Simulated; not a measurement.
LuBrO: single-point calculation

System: LuBrO (slab, 6 atoms in the cell).
Method: DFT, PBE, dispersion d3bj, plane waves, PAW, no spin polarisation.

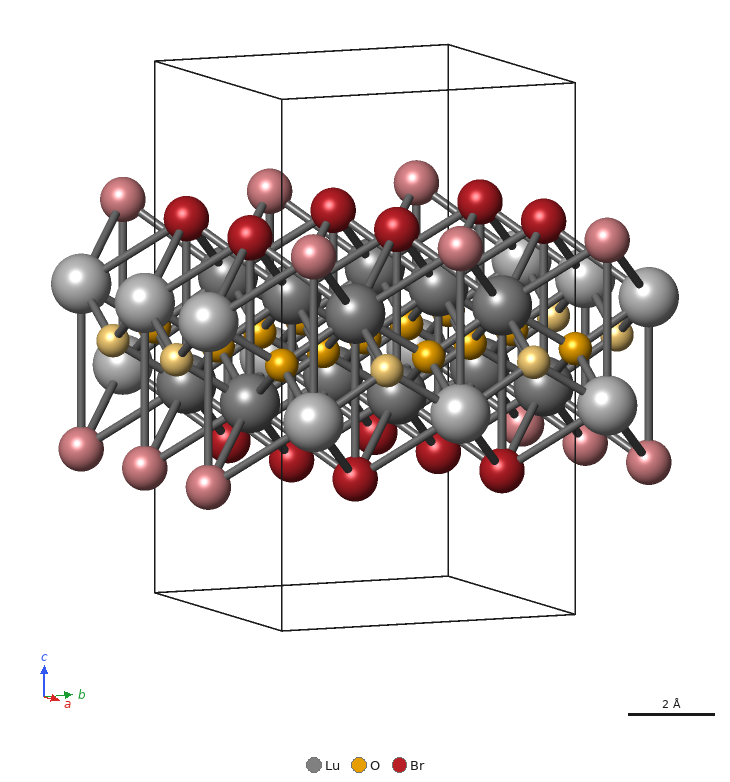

The structure (ball-and-stick view of the 2 × 2 repeat of the cell, with the vacuum cut short, seen slightly off an axis; neighbours outside the cell are drawn fainter). An atom can appear more than once, as a periodic image.

## The input
```yaml
crystal:
  lattice:
    - [3.7517584624, 0.0, 0.0]
    - [0.0, 3.7517584624, 0.0]
    - [0.0, 0.0, 34.0]
  atoms:
    - { symbol: Lu, position: [0.0, 0.5, 0.5329110677] }
    - { symbol: Lu, position: [0.5, 0.0, 0.4670889323] }
    - { symbol: O, position: [0.0, 0.0, 0.5] }
    - { symbol: O, position: [0.5, 0.5, 0.5] }
    - { symbol: Br, position: [0.5, 0.0, 0.581985503] }
    - { symbol: Br, position: [0.0, 0.5, 0.418014497] }
  periodic: [true, true, false]
basis:
  ecutwfc: 420
kpoints:
  mp_grid: { grid: [6, 6, 1], shift: [0.5, 0.5, 0.0] }
hamiltonian:
  xc: pbe
  dispersion: d3bj
scf:
  occupations: { method: gaussian, width: 0.02 }
output:
  forces: true
  eigenvalues: true
  stress: true
```

Hardware: 4 threads of Arm Neoverse V2, 24 GiB of memory available, shared host.

Run as:
```bash
dft run input.yaml --threads 4 --pin off --max-ram 10240MiB --backend cpu --events-out ev --progress --plain --runs-dir out
```

## The program's output
```
Engine: dft, aarch64-unknown-linux-gnu
Pseudopotentials: kind: paw
Pseudopotential: Lu, paw, valence charge 25, recommended cutoff 420 eV (normal), Lu.paw
Pseudopotential: O, paw, valence charge 6, recommended cutoff 420 eV (normal), O.paw
Pseudopotential: Br, paw, valence charge 7, recommended cutoff 420 eV (normal), Br.paw
Functional definition: PBE
  parameter kappa = 0.804
  parameter beta = 0.06672455060314922
  exchange = pbe_x(kappa = kappa, mu = beta*pi^2/3)
  correlation = pbe_c(beta = beta)
Crystal: 6 atoms, lattice volume = 478.574 Å³
Basis set: ecut = 420 eV, 9329 PW (Γ), exchange–correlation on 54×54×480 points (8 copies of the dense FFT grid, shifted against one another)
Bands: 46, of which v1, the nominal top of the filled ones, is band 38 counted from 1 (37 counted from 0)
Symmetry: 16 space group operations
Space group: P4/nmm (ITA 129), of the structure as read, at distance tolerance 7.8e-5 Å
k-points: 6 of 36
Non-local potential: Lu, projectors of the file, l = 0: 3, l = 1: 2, l = 2: 2, l = 3: 3
Non-local potential: O, projectors of the file, l = 0: 2, l = 1: 2, l = 2: 1
Non-local potential: Br, projectors of the file, l = 0: 2, l = 1: 2, l = 2: 2
PAW form: soft (Blöchl's): semilocal exchange-correlation on the pseudo side does not see the compensation charge
PAW one-centre angular grid: Lu, 590 points (default); XC on 64 Gauss nodes
PAW one-centre angular grid: O, 110 points (default); XC on 64 Gauss nodes
PAW one-centre angular grid: Br, 110 points (default); XC on 64 Gauss nodes
Initial density: superposition of atomic densities (neutral atoms: chi_scale 0, normalization atom), corrected by the library's trained network
Initial wavefunctions: pseudopotential atomic-orbital guess
Functional: x = pbe(κ = 0.804, μ = 0.2195149727645171), c = pbe(β = 0.06672455060314922)
SCF iter   1: F=—  HF=-36179.277760 eV  |F-HF|=—  |Δ(HF+E_count)|=         —  Δρ=1.42e-3  dr2=4.26e-3  ethr=1.77e-3  ⟨swp⟩=12.5  Hψ=1860  notcnv=0
preconditioner: auto → Resta (q_TF=auto, 2.008 Å⁻¹)  ε∞=2.1  [insulator: Δε(μ)=4.808 eV  Ē_g=13.728 eV  σ=0.020 eV  W_gap=1.00  n_scr=64 (ndim 8)  ℏωp=14.4 eV  f_vac=0.743  D(μ)=0.00/eV (n_scr^D=0)  ε∞_Penn≈2.1  vacuum switching on, ρ_ref=1.4e-2 e/Å³]
SCF iter   2: F=—  HF=-36179.279665 eV  |F-HF|=—  |Δ(HF+E_count)|=   1.90e-3  Δρ=8.01e-4  dr2=1.18e-3  ethr=5.61e-6  ⟨swp⟩=4.0  Hψ=952  notcnv=0  defer=17
SCF iter   3: F=—  HF=-36179.279564 eV  |F-HF|=—  |Δ(HF+E_count)|=   1.01e-4  Δρ=3.56e-4  dr2=3.69e-4  ethr=1.55e-6  ⟨swp⟩=2.7  Hψ=525  notcnv=0  defer=17
SCF iter   4: F=—  HF=-36179.279651 eV  |F-HF|=—  |Δ(HF+E_count)|=   8.73e-5  Δρ=8.28e-5  dr2=3.16e-5  ethr=4.86e-7  ⟨swp⟩=3.0  Hψ=623  notcnv=0  defer=17
SCF iter   5: F=—  HF=-36179.279085 eV  |F-HF|=—  |Δ(HF+E_count)|=   5.67e-4  Δρ=3.34e-5  dr2=3.16e-6  ethr=4.16e-8  ⟨swp⟩=2.8  Hψ=583  notcnv=0  defer=17
SCF iter   6: F=—  HF=-36179.279089 eV  |F-HF|=—  |Δ(HF+E_count)|=   3.90e-6  Δρ=1.84e-5  dr2=1.21e-6  ethr=4.16e-9  ⟨swp⟩=3.3  Hψ=676  notcnv=0  defer=17
SCF iter   7: F=—  HF=-36179.279087 eV  |F-HF|=—  |Δ(HF+E_count)|=   1.85e-6  Δρ=6.43e-6  dr2=2.79e-7  ethr=1.59e-9  ⟨swp⟩=3.7  Hψ=695  notcnv=0  defer=17
SCF iter   8: F=-36179.279087 eV  HF=-36179.279087 eV  |F-HF|=2.31e-8  |Δ(HF+E_count)|=   1.18e-8  Δρ=1.42e-6  dr2=6.48e-9  ethr=1.32e-10  ⟨swp⟩=19.5  Hψ=1905  notcnv=0
SCF 1 converged in 8 iterations: F = -36179.279087 eV  dr2 = 6.48e-9
  greatest PAW one-centre occupation: 0.998 electrons in one spin orbital (limit 2), on the Lu atom at site 1 (counted from 0), in its partial waves of l = 0
```

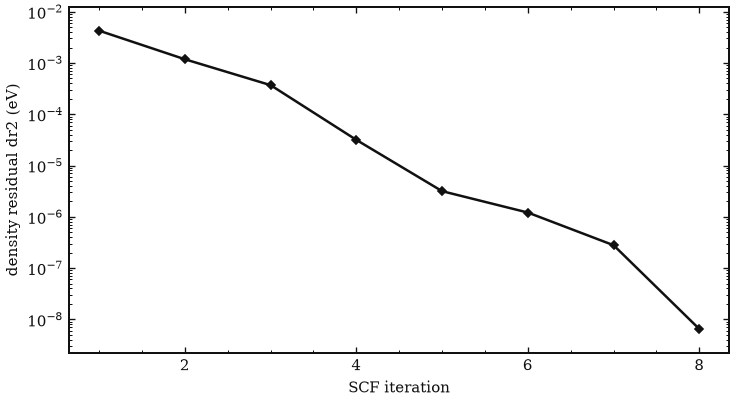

Convergence of the self-consistent field: density residual dr2 against the SCF iteration. The residual falls at every step.

```
SCF converged after 8 iterations
Free energy (F): -36179.279087 eV
Harris-Foulkes:  -36179.279087 eV  (|F-HF|=2.31e-8)
Internal energy: -36179.279087 eV  (E = F + TS)
E sigma→0 (E₀):  -36179.279087 eV
Fermi energy:    -4.797267 eV
--- Per-component energies (eV) ---
  E_band       = -1278.620724
  E_kinetic    = 1458.841203
  E_local      = -263950.246554  (includes V_loc(G=0)·N_el)
  E_nonlocal   = 1390.309737
  E_hartree    = 130063.514266
  E_xc         = -1116.487887
  E_vxc        = -916.812011  (∫ρ·V_xc dr)
  E_paw        = -19557.676785  (= ΣΔE_a)
  E_vpaw       = 612.271307  (= ΣTr[D̂ρ^β])
  E_aug_tail   = 0.005001  (compensation charges beyond the density's cutoff)
  E_ewald      = 115533.695965
  E_disp       = -1.234032  (pairwise vdW)
  E_smearing   = -0.000000  (= −TS)
  E_closure    = -0.000000  (closes the sum)
  Σ components = -36179.279087   (vs F -36179.279087, Δ=0.00e0)
--- Forces (eV/Å), atoms counted from 1 ---
  atom   1  Lu     0.00000000     0.00000000     0.00426423
  atom   2  Lu     0.00000000     0.00000000    -0.00426423
  atom   3  O     -0.00000000     0.00000000     0.00000000
  atom   4  O     -0.00000000     0.00000000     0.00000000
  atom   5  Br     0.00000000     0.00000000     0.00332601
  atom   6  Br     0.00000000     0.00000000    -0.00332601
  max |Σ_I F_I| component: 4.34e-19 eV/Å
--- 2D stress c σ (N/m, compression-positive) ---
       -0.025496       0.000000       0.000000
        0.000000      -0.025496       0.000000
        0.000000       0.000000       0.000000
  P = ½ c Tr σ = -0.0255 N/m
--- Band table (eV; the first three rows and the last of 6) ---
  k-point 0: bands = ["-60.8788", "-60.8560", "-32.0666", "-31.6735", "-31.6664", "-31.5797", "-31.4981", "-31.4835", "-23.6649", "-23.1478", "-20.4024", "-20.3388", "-11.1763", "-10.5808", "-10.4568", "-10.1013", "-9.8109", "-9.7357", "-9.6141", "-9.5741", "-9.5596", "-9.5326", "-9.5252", "-9.5138", "-9.5070", "-9.5050", "-9.4972", "-9.4248", "-9.3976", "-9.3083", "-8.6753", "-8.0766", "-8.0295", "-7.9184", "-7.7841", "-7.4775", "-7.4548", "-7.2163", "-2.3783", "-2.2120", "-1.2204 (-1.2204°)", "-1.1691 (-1.1691°)", "-0.7609 (-0.7610°)", "-0.6204 (-0.6210°)", "0.0856", "0.2343"]
  k-point 1: bands = ["-60.8740", "-60.8572", "-32.0631", "-31.8273", "-31.6452", "-31.5648", "-31.5606", "-31.4999", "-23.4485", "-23.0738", "-20.2906", "-20.2660", "-10.8656", "-10.5695", "-10.2496", "-10.1700", "-9.9199", "-9.7214", "-9.6075", "-9.5834", "-9.5644", "-9.5417", "-9.5369", "-9.5235", "-9.5190", "-9.5002", "-9.4865", "-9.4052", "-9.3714", "-9.2094", "-8.8858", "-8.7164", "-8.5064", "-8.2561", "-7.7471", "-7.6147", "-7.5227", "-7.3161", "-1.5387", "-1.4730", "-1.0199 (-1.0199°)", "-1.0025 (-1.0025°)", "-0.6285 (-0.6285°)", "-0.1345 (-0.1346°)", "0.1568", "0.3144"]
  k-point 2: bands = ["-60.8668", "-60.8607", "-32.0549", "-31.9835", "-31.6173", "-31.6071", "-31.5539", "-31.5277", "-23.1951", "-23.0605", "-20.1758", "-20.1750", "-10.6475", "-10.3774", "-10.3035", "-10.2535", "-10.0327", "-9.8599", "-9.6957", "-9.6871", "-9.5643", "-9.5496", "-9.5423", "-9.5323", "-9.5117", "-9.5030", "-9.5007", "-9.4923", "-9.3639", "-9.1634", "-8.9726", "-8.7803", "-8.6347", "-8.1662", "-7.8497", "-7.8019", "-7.5765", "-7.4693", "-1.3363", "-1.2035", "-1.1617", "-1.0975", "-0.2846", "-0.1024", "0.1886", "0.3106"]
  k-point 5: bands = ["-60.8610", "-60.8593", "-32.0700", "-32.0452", "-31.7283", "-31.7096", "-31.5740", "-31.5710", "-22.8650", "-22.8273", "-20.0126", "-20.0100", "-11.3066", "-11.1801", "-9.9308", "-9.9094", "-9.8123", "-9.7529", "-9.6093", "-9.6012", "-9.5804", "-9.5615", "-9.5589", "-9.5458", "-9.5219", "-9.5061", "-9.4869", "-9.4376", "-9.4136", "-9.3215", "-9.3155", "-9.2802", "-8.1909", "-8.1536", "-7.7902", "-7.7584", "-7.7381", "-7.5130", "-2.1565", "-2.1268", "-0.7963", "-0.6408", "-0.2352", "-0.1747", "-0.0409", "0.0788"]
  ° read free of the cell's end (the report's vacuum.weakly_bound_levels)
```

## Key numbers

- outcome: converged
- electrons treated: 76
- free energy: −36179.2791 eV
- Fermi energy: −4.797 eV
- gap on the k-point mesh: 4.84 eV
- largest force (length of the vector): 0.004 eV/Å
- wall time: 2.7 s (CPU time 9.9 s)
- peak memory: 0.92 GiB

## Remarks

Settings chosen away from the usual ones: kpoints.mp_grid.shift set to [0.5, 0.5, 0.0].
